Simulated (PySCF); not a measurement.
## Spin–spin coupling calculation of C3H7Al

System: C3H7Al, SMILES C=[CH][AlH][CH3].
Method: BP86/aug-cc-pVDZ indirect spin-spin coupling, non-relativistic, gas phase (PySCF 2.14.0).

The geometry comes from this level: GFN2-xTB. It belongs to a series of runs on one base structure; here: BP86/aug-cc-pVDZ; grid level 1; guess atom. Figures and captions count atoms from 1; the log counts them from 0 in places.

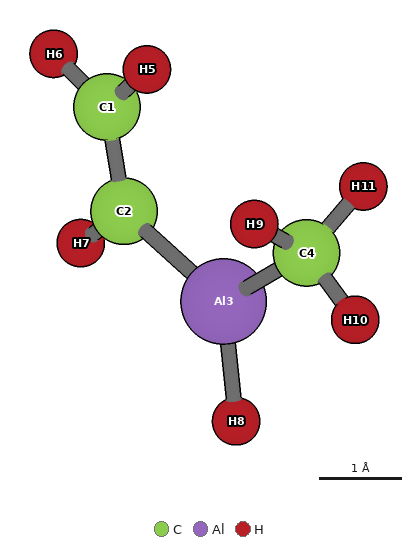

*The input geometry (ball-and-stick view, seen at a tilt; atoms are numbered from 1 in the order of the input). Sticks mark near contacts.*

Bond lengths as drawn: Al–C 1.98 to 1.99 Å, Al–H 1.55 Å, C–C 1.33 Å and C–H 1.08 to 1.10 Å.

Input file:
```
{"job": {"kind": "j", "xc": "BP86", "basis": "aug-cc-pVDZ", "scf": {"guess": "atom"}, "grid": 1}, "charge": 0, "multiplicity": 1}
C      1.985107    -0.081512     0.503344
C      1.256351    -0.986288    -0.153620
Al    -0.665865    -0.662831    -0.520151
C     -1.711908     0.945498     0.001312
H      1.545180     0.845341     0.849680
H      3.037070    -0.204007     0.732341
H      1.773781    -1.896917    -0.468754
H     -1.393479    -1.797284    -1.291544
H     -1.323438     1.874040    -0.433604
H     -2.753906     0.857643    -0.330096
H     -1.743468     1.108986     1.085129
```

The first line tells a small driver script what to run in PySCF; the rest is the geometry in Å.

Run as:
```bash
OMP_NUM_THREADS=1 python <driver script> task.json out
```

The program's output:
```
final grid: 39200 points
cycle   1  E = -360.2641848678  dE =  7.963e-01  |g| = 1.564e+00  |ddm| = 1.197e+01
cycle   2  E = -358.6633936759  dE =  1.601e+00  |g| = 2.503e+00  |ddm| = 9.833e+00
cycle   3  E = -360.8879662956  dE = -2.225e+00  |g| = 4.020e-01  |ddm| = 6.573e+00
cycle   4  E = -360.9100233959  dE = -2.206e-02  |g| = 3.611e-01  |ddm| = 1.696e+00
cycle   5  E = -360.9437824079  dE = -3.376e-02  |g| = 1.323e-01  |ddm| = 7.946e-01
cycle   6  E = -360.9484828037  dE = -4.700e-03  |g| = 3.703e-02  |ddm| = 2.925e-01
cycle   7  E = -360.9488982298  dE = -4.154e-04  |g| = 6.846e-03  |ddm| = 1.104e-01
cycle   8  E = -360.9489163292  dE = -1.810e-05  |g| = 1.105e-03  |ddm| = 2.175e-02
cycle   9  E = -360.9489167475  dE = -4.183e-07  |g| = 1.696e-04  |ddm| = 3.159e-03
cycle  10  E = -360.9489166936  dE =  5.392e-08  |g| = 4.695e-05  |ddm| = 7.704e-04
cycle  11  E = -360.9489166944  dE = -7.599e-10  |g| = 1.359e-05  |ddm| = 1.706e-04
converged SCF energy = -360.9489166944

Indirect spin-spin couplings (Hz)
  i      j    bonds     total        FC       PSO       DSO        SD
  0 C    1 C    1    112.886   121.761    -8.988     0.113         -
  0 C    2 Al   2      2.363     1.267     1.133    -0.036         -
  0 C    3 C    3     -0.020     0.013    -0.022    -0.011         -
  0 C    4 H    1    156.134   155.518     0.013     0.603         -
  0 C    5 H    1    151.825   151.328    -0.059     0.555         -
  0 C    6 H    2     -6.178    -4.127    -1.541    -0.510         -
  0 C    7 H    3      3.752     3.965     0.162    -0.375         -
  0 C    9 H    4     -0.160    -0.026     0.120    -0.254         -
  1 C    2 Al   1    108.711   110.684    -2.061     0.089         -
  1 C    3 C    2      4.862     4.995    -0.095    -0.038         -
  1 C    4 H    2     -0.021     1.839    -1.335    -0.525         -
  1 C    5 H    2     -5.640    -3.717    -1.308    -0.615         -
  1 C    6 H    1    148.718   148.081    -0.055     0.693         -
  1 C    7 H    2     17.053    17.370    -0.139    -0.178         -
  1 C    8 H    3     -0.634    -0.497    -0.024    -0.113         -
  1 C    9 H    3      2.851     3.091     0.077    -0.317         -
  1 C   10 H    3     -0.637    -0.499    -0.024    -0.114         -
  2 Al   3 C    1     95.249    98.226    -3.039     0.062         -
  2 Al   4 H    3      8.301     8.260     0.022     0.020         -
  2 Al   5 H    3     16.709    16.726     0.371    -0.388         -
  2 Al   6 H    2     13.137    13.706    -0.294    -0.276         -
  2 Al   7 H    1    192.409   193.678    -1.457     0.188         -
  2 Al   8 H    2     -5.665    -5.413    -0.037    -0.215         -
  2 Al   9 H    2     -5.282    -4.563    -0.513    -0.207         -
  2 Al  10 H    2     -5.663    -5.412    -0.035    -0.216         -
  3 C    4 H    4      0.176     0.093    -0.092     0.175         -
  3 C    5 H    4     -0.164    -0.064     0.123    -0.223         -
  3 C    6 H    3      2.343     2.569     0.107    -0.334         -
  3 C    7 H    2     15.057    15.415    -0.082    -0.275         -
  3 C    8 H    1    132.086   129.828     1.727     0.532         -
  3 C    9 H    1    134.940   132.764     1.658     0.518         -
  3 C   10 H    1    132.007   129.747     1.728     0.532         -
  4 H    5 H    2      1.164     1.885     2.639    -3.361         -
  4 H    6 H    3     15.043    16.518     1.785    -3.260         -
  4 H    8 H    5      0.289    -0.038    -0.592     0.919         -
  4 H    9 H    5     -0.277    -0.024     0.498    -0.751         -
  4 H   10 H    5      0.289    -0.037    -0.591     0.918         -
  5 H    6 H    3      9.478     9.865     0.324    -0.711         -
  5 H    7 H    4      2.149     2.773     0.657    -1.280         -
  5 H    8 H    5     -0.306    -0.075     0.478    -0.709         -
  5 H    9 H    5     -0.526    -0.111     0.704    -1.118         -
  5 H   10 H    5     -0.305    -0.074     0.478    -0.709         -
  6 H    7 H    3     -0.847    -0.693     0.149    -0.304         -
  6 H    8 H    4     -0.687    -0.152     0.611    -1.146         -
  6 H    9 H    4     -0.365     0.272     0.634    -1.272         -
  6 H   10 H    4     -0.687    -0.152     0.611    -1.146         -
  7 H    8 H    3      0.088     1.046     0.623    -1.581         -
  7 H    9 H    3      0.532     0.673     0.034    -0.174         -
  7 H   10 H    3      0.087     1.044     0.623    -1.580         -
  8 H    9 H    2    -12.445   -12.388     2.481    -2.538         -
  8 H   10 H    2    -13.430   -13.407     2.449    -2.472         -
  9 H   10 H    2    -12.485   -12.431     2.477    -2.531         -
```

Summary:

| quantity | value |
| --- | --- |
| outcome | converged |
| total energy | −360.948917 hartree |
| HOMO | −6.64 eV |
| LUMO | −2.32 eV |
| dipole moment | 0.92 D |
| hardware | 1 CPU thread, shared host |
| wall time | 5.7 s |
| peak memory | 0.65 GiB |

Notes:

Settings chosen away from the usual ones: BP86/aug-cc-pVDZ; grid level 1; guess atom.

Hardware used: one thread of AMD EPYC 9R45. The machine was shared with other jobs.
